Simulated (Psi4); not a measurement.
## Geometry relaxation of Cl2 (part 1 of 3)

- system: Cl2, SMILES ClCl
- method: TPSS/def2-QZVPD, RKS (Psi4 1.11)

The geometry comes from this level: GFN2-xTB.

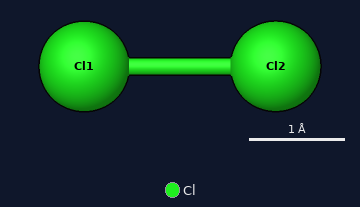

Fig. 1: The starting structure (ball-and-stick view, seen on its broad side; atoms are numbered from 1 in the order of the input). Bond lengths as drawn: Cl–Cl 2.02 Å.

### Results in brief

- outcome: converged
- total energy: −920.463505 hartree
- basis functions: 158
- HOMO: −7.47 eV
- LUMO: −4.28 eV
- dipole moment: 0.00 D
- hardware: 1 thread of AMD EPYC (Zen 3), 24 GiB of memory available, shared host
- wall time: 53 s
- peak memory: 1.3 GiB

### Input file (input.in)
```
memory 1600 MB

molecule {
  0 1
  Cl     0.859850    -0.286310     0.440860
  Cl    -0.859850     0.286310    -0.440860
  units angstrom
  symmetry c1
}

set basis def2-QZVPD
set puream true
set scf_type df
set dft_radial_points 99
set dft_spherical_points 590
set g_convergence gau_tight
set geom_maxiter 50

result, w = opt('tpss', return_wfn=True)
```

Run as:
```bash
psi4 -n 1 input.in input.out
```

### The program's output
```
Psi4 1.11 release

gradient() will perform analytic gradient computation.

   => Loading Basis Set <=

    Name: DEF2-QZVPD
    Role: ORBITAL
    Keyword: BASIS

         ---------------------------------------------------------
                                   SCF
                              RKS Reference
                        1 Threads,   1525 MiB Core
         ---------------------------------------------------------

  ==> Geometry <==

    Molecular point group: c1
    Full point group: D_inf_h

    Geometry (in Angstrom), charge = 0, multiplicity = 1:

       Center              X                  Y                   Z               Mass
    ------------   -----------------  -----------------  -----------------  -----------------
         CL           1.007806022109     0.000000000000     0.000000000000    34.968852682000
         CL          -1.007806022109    -0.000000000000    -0.000000000000    34.968852682000

  Running in c1 symmetry.

  Rotational constants: A = ************  B =      0.23732  C =      0.23732 [cm^-1]
  Rotational constants: A = ************  B =   7114.62349  C =   7114.62349 [MHz]
  Nuclear repulsion =   75.873834115185900

  Charge       = 0
  Multiplicity = 1
  Electrons    = 34
  Nalpha       = 17
  Nbeta        = 17

  ==> Algorithm <==

  SCF Algorithm Type is DF.
  DIIS enabled.
  MOM disabled.
  Fractional occupation disabled.
  Guess Type is SAD.
  Energy threshold   = 1.00e-08
  Density threshold  = 1.00e-08
  Integral threshold = 1.00e-12

  ==> Primary Basis <==

  Basis Set: DEF2-QZVPD
    Blend: DEF2-QZVPD
    Number of shells: 50
    Number of basis functions: 158
    Number of Cartesian functions: 192
    Spherical Harmonics?: true
    Max angular momentum: 4

  ==> DFT Potential <==

   => LibXC <=

    Version 7.1.2

   => Composite Functional: TPSS <=

    TPSS Meta-GGA XC Functional

    Deriv               =              1
    GGA                 =           TRUE
    Meta                =           TRUE

    Exchange Hybrid     =          FALSE
    MP2 Hybrid          =          FALSE

   => Exchange Functionals <=

    1.0000   XC_MGGA_X_TPSS

   => Correlation Functionals <=

    1.0000   XC_MGGA_C_TPSS

   => LibXC Density Thresholds  <==

    XC_MGGA_C_TPSS:  1.00E-15
    XC_MGGA_X_TPSS:  1.00E-15

   => Molecular Quadrature <=

    Radial Scheme          =       TREUTLER
    Pruning Scheme         =           NONE
    Nuclear Scheme         =       TREUTLER

    Blocking Scheme        =         OCTREE
    BS radius alpha        =              1
    Pruning alpha          =              1
    Radial Points          =             99
    Spherical Points       =            590
    Total Points           =         114266
    Total Blocks           =            964
    Max Points             =            256
    Max Functions          =            154
    Weights Tolerance      =       1.00E-15

   => Loading Basis Set <=

    Name: (DEF2-QZVPD AUX)
    Role: JKFIT
    Keyword: DF_BASIS_SCF

  ==> Integral Setup <==

  DFHelper Memory: AOs need 0.053 GiB; user supplied 0.118 GiB.
  SCF_SUBTYPE=INCORE selected. In-core MEM_DF algorithm will be used.
  Using in-core AOs.

  ==> MemDFJK: Density-Fitted J/K Matrices <==

    J tasked:                   Yes
    K tasked:                    No
    wK tasked:                   No
    Memory [MiB]:               120
    Algorithm:                 Core
    Schwarz Cutoff:           1E-12
    Mask sparsity (%):       1.6744
    Fitting Condition:        1E-10

   => Auxiliary Basis Set <=

  Basis Set: (DEF2-QZVPD AUX)
    Blend: DEF2-UNIVERSAL-JKFIT
    Number of shells: 76
    Number of basis functions: 256
    Number of Cartesian functions: 310
    Spherical Harmonics?: true
    Max angular momentum: 4

  Cached 100.0% of DFT collocation blocks in 1.000 [GiB].

  Minimum eigenvalue in the overlap matrix is 3.3388304980E-04.
  Reciprocal condition number of the overlap matrix is 5.7303075112E-05.
    Using symmetric orthogonalization.

  ==> Pre-Iterations <==

  SCF Guess: Superposition of Atomic Densities via on-the-fly atomic UHF (no occupation information).

   -------------------------
    Irrep   Nso     Nmo
   -------------------------
     A        158     158
   -------------------------
    Total     158     158
   -------------------------

  ==> Iterations <==

                           Total Energy        Delta E     RMS |[F,P]|

   @DF-RKS iter SAD:  -920.38357585366077   -9.20384e+02   0.00000e+00
   @DF-RKS iter   1:  -920.44032292045722   -5.67471e-02   2.32367e-03 ADIIS/DIIS
   @DF-RKS iter   2:  -920.44920291569417   -8.88000e-03   1.53009e-03 ADIIS/DIIS
   @DF-RKS iter   3:  -920.46266242299737   -1.34595e-02   2.75901e-04 ADIIS/DIIS
   @DF-RKS iter   4:  -920.46344364930076   -7.81226e-04   6.60201e-05 DIIS
   @DF-RKS iter   5:  -920.46348314217971   -3.94929e-05   4.67525e-06 DIIS
   @DF-RKS iter   6:  -920.46348339017413   -2.47994e-07   1.47428e-07 DIIS
   @DF-RKS iter   7:  -920.46348339036058   -1.86446e-10   2.12357e-08 DIIS
   @DF-RKS iter   8:  -920.46348339036649   -5.91172e-12   1.84047e-09 DIIS
  Energy and wave function converged.

  ==> Post-Iterations <==

   Electrons on quadrature grid:
      Ntotal   =   33.9999999500 ; deviation = -5.005e-08

    Orbital Energies [Eh]
    ---------------------

    Doubly Occupied:

       1A   -101.047125     2A   -101.047125     3A     -9.297418
       4A     -9.297400     5A     -7.081355     6A     -7.081240
       7A     -7.065191     8A     -7.065191     9A     -7.065184
      10A     -7.065184    11A     -0.868428    12A     -0.718431
      13A     -0.441250    14A     -0.369669    15A     -0.369669
      16A     -0.275177    17A     -0.275177

    Virtual:

      18A     -0.159598    19A      0.015938    20A      0.021704
      21A      0.030154    22A      0.030154    23A      0.044261
      24A      0.058155    25A      0.058155    26A      0.106724
      27A      0.106724    28A      0.133897    29A      0.136203
      30A      0.136203    31A      0.167347    32A      0.198211
      33A      0.198211    34A      0.210261    35A      0.227502
      36A      0.227502    37A      0.255150    38A      0.255150
      39A      0.350314    40A      0.351632    41A      0.351632
      42A      0.381092    43A      0.381092    44A      0.392332
      45A      0.392332    46A      0.425173    47A      0.425839
      48A      0.445345    49A      0.445345    50A      0.499828
      51A      0.525837    52A      0.525837    53A      0.562612
      54A      0.860477    55A      1.083495    56A      1.083495
      57A      1.109295    58A      1.109297    59A      1.156953
      60A      1.183657    61A      1.183657    62A      1.185728
      63A      1.199490    64A      1.199490    65A      1.212827
      66A      1.212827    67A      1.240381    68A      1.240382
      69A      1.254304    70A      1.278315    71A      1.278316
      72A      1.310894    73A      1.310894    74A      1.324520
      75A      1.324520    76A      1.368961    77A      1.368961
      78A      1.383768    79A      1.554866    80A      1.554868
      81A      1.891330    82A      2.002250    83A      2.019967
      84A      2.019967    85A      2.124028    86A      2.711525
      87A      3.009082    88A      3.009082    89A      3.087552
      90A      3.228282    91A      3.228286    92A      3.335138
      93A      3.335154    94A      3.350474    95A      3.350487
      96A      3.362621    97A      3.362621    98A      3.424935
      99A      3.448007   100A      3.448007   101A      3.481855
     102A      3.481855   103A      3.562817   104A      3.562824
     105A      3.585749   106A      3.585756   107A      3.589078
     108A      3.639619   109A      3.639619   110A      3.761280
     111A      3.761283   112A      3.815524   113A      3.815527
     114A      3.822621   115A      3.822621   116A      3.859712
     117A      3.859712   118A      3.891498   119A      3.897784
     120A      3.897784   121A      3.898391   122A      3.898391
     123A      3.924334   124A      4.025702   125A      4.025702
     126A      4.153367   127A      4.153367   128A      4.202818
     129A      4.202820   130A      4.371414   131A      4.879147
     132A      4.879147   133A      5.060162   134A      5.384949
     135A      8.171908   136A      8.730669   137A     10.546500
     138A     10.546500   139A     10.566644   140A     10.566655
     141A     10.607858   142A     10.607870   143A     10.622035
     144A     10.703816   145A     10.703816   146A     11.320549
     147A     28.410289   148A     28.927346   149A     41.452622
     150A     41.452622   151A     41.461859   152A     41.461859
     153A     41.484186   154A     41.490970   155A     97.856158
     156A     98.336275   157A    526.040932   158A    526.851457

    Final Occupation by Irrep:
              A
    DOCC [    17 ]
    NA   [    17 ]
    NB   [    17 ]

  @DF-RKS Final Energy:  -920.46348339036649

   => Energetics <=

    Nuclear Repulsion Energy =             75.8738341151859004
    One-Electron Energy =               -1421.3831853185060936
    Two-Electron Energy =                 481.5441226685496190
    DFT Exchange-Correlation Energy =     -56.4982548555958530
    Empirical Dispersion Energy =           0.0000000000000000
    VV10 Nonlocal Energy =                  0.0000000000000000
    Total Energy =                       -920.4634833903664912

Computation Completed

Properties will be evaluated at   0.000000,   0.000000,   0.000000 [a0]

Properties computed using the SCF density matrix

 Multipole Moments:

 ------------------------------------------------------------------------------------
     Multipole            Electronic (a.u.)      Nuclear  (a.u.)        Total (a.u.)
 ------------------------------------------------------------------------------------

 L = 1.  Multiply by 2.5417464519 to convert [e a0] to [Debye]
 Dipole X            :         -0.0000000            0.0000000           -0.0000000
 Dipole Y            :          0.0000000            0.0000000            0.0000000
 Dipole Z            :          0.0000000            0.0000000            0.0000000
 Magnitude           :                                                    0.0000000

 ------------------------------------------------------------------------------------

	total time  =         14 seconds =       0.23 minutes

         ------------------------------------------------------------
                                   SCF GRAD
         ------------------------------------------------------------

  ==> Geometry <==

    Molecular point group: c1
    Full point group: D_inf_h

    Geometry (in Angstrom), charge = 0, multiplicity = 1:

       Center              X                  Y                   Z               Mass
    ------------   -----------------  -----------------  -----------------  -----------------
         CL           1.007806022109     0.000000000000     0.000000000000    34.968852682000
         CL          -1.007806022109    -0.000000000000    -0.000000000000    34.968852682000

  Nuclear repulsion =   75.873834115185900

  ==> Basis Set <==

  Basis Set: DEF2-QZVPD
    Blend: DEF2-QZVPD
    Number of shells: 50
    Number of basis functions: 158
    Number of Cartesian functions: 192
    Spherical Harmonics?: true
    Max angular momentum: 4

  ==> DFJKGrad: Density-Fitted SCF Gradients <==

    Gradient:                    1
    J tasked:                  Yes
    K tasked:                   No
    wK tasked:                  No
    Integrals threads:           1
    Memory [MiB]:             1144
    Schwarz Cutoff:          1E-12
    Fitting Condition:       1E-10

   => Auxiliary Basis Set <=

  Basis Set: (DEF2-QZVPD AUX)
    Blend: DEF2-UNIVERSAL-JKFIT
    Number of shells: 76
    Number of basis functions: 256
    Number of Cartesian functions: 310
    Spherical Harmonics?: true
    Max angular momentum: 4

   => Molecular Quadrature <=

    Radial Scheme          =       TREUTLER
    Pruning Scheme         =           NONE
    Nuclear Scheme         =       TREUTLER

    Blocking Scheme        =         OCTREE
    BS radius alpha        =              1
    Pruning alpha          =              1
    Radial Points          =             99
    Spherical Points       =            590
    Total Points           =         114266
    Total Blocks           =            964
    Max Points             =            256
    Max Functions          =            154
    Weights Tolerance      =       1.00E-15

  -Total Gradient:
     Atom            X                  Y                   Z
    ------   -----------------  -----------------  -----------------
       1        0.002839696984     0.000000000004     0.000000000004
       2       -0.002839696984    -0.000000000004    -0.000000000004

	total time  =          3 seconds =       0.05 minutes

    			-----------------------------------------

    			 OPTKING 3.0: for geometry optimizations

    			        with contributions from

    			-----------------------------------------

	                            ===> Fragment 1 <==

	 Z (Atomic Numbers)          Masses                          Geom
	      17.000000            34.968853          1.90447737  0.00000000  0.00000000
	      17.000000            34.968853         -1.90447737 -0.00000000 -0.00000000

	 - Coordinate -           - BOHR/RAD -       - ANG/DEG -
	 R(1,2)           =         3.808955           2.015612

	        --- Internal Coordinate Step in ANG or DEG, aJ/ANG or AJ/DEG ---
	-------------------------------------------------------------------------------
	           Coordinate      Previous         Force          Change          New
	           ----------      --------        ------          ------        ------
	               R(1,2)       2.01561       -0.02340       -0.00457       2.01104
	-------------------------------------------------------------------------------

	                                 ==> Convergence Check <==

	Measures of convergence in internal coordinates in au.

	Criteria marked as inactive (o), active & met (*), and active & unmet ( ).
```
